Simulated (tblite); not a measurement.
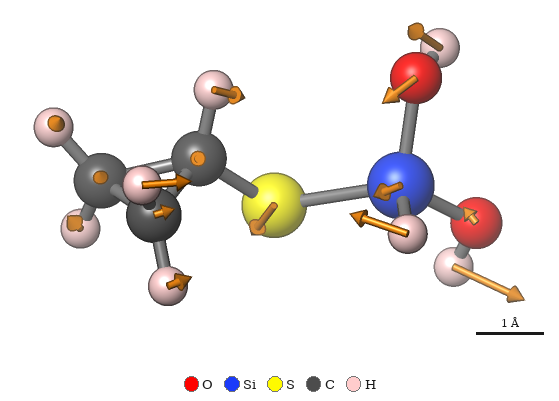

A relaxation of C3H8O2SSi. The starting structure is drawn; orange arrows show the displacements, 5 times their true length. The two geometries are superimposed by the best rigid fit.

Style: ball-and-stick. Shown at a tilt.

Level of theory: GFN2-xTB geometry optimisation, gas phase (tblite). 

Question: What did the optimiser do to the structure, and how much energy did it gain?

Answer: After 64 geometry steps the energy has fallen by 0.171 eV. The largest move after the best rigid fit is that of an H atom, 0.26 Å. Largest moves by element: H 0.26 Å, S 0.18 Å, O 0.14 Å, Si 0.12 Å, C 0.07 Å. Near-neighbour distances that change, for instance: C–S 1.747 → 1.799 Å, H–Si 1.490 → 1.448 Å, O–Si 1.656 → 1.620 Å, O–Si 1.641 → 1.614 Å. Among the angles between lasting bonds that change: Si–O–H 114.1° → 121.1°, O–Si–H 111.0° → 104.0°, Si–S–C 103.9° → 98.0°. Cost: 0.43 s on 1 thread of Arm Neoverse V1, on a shared host.
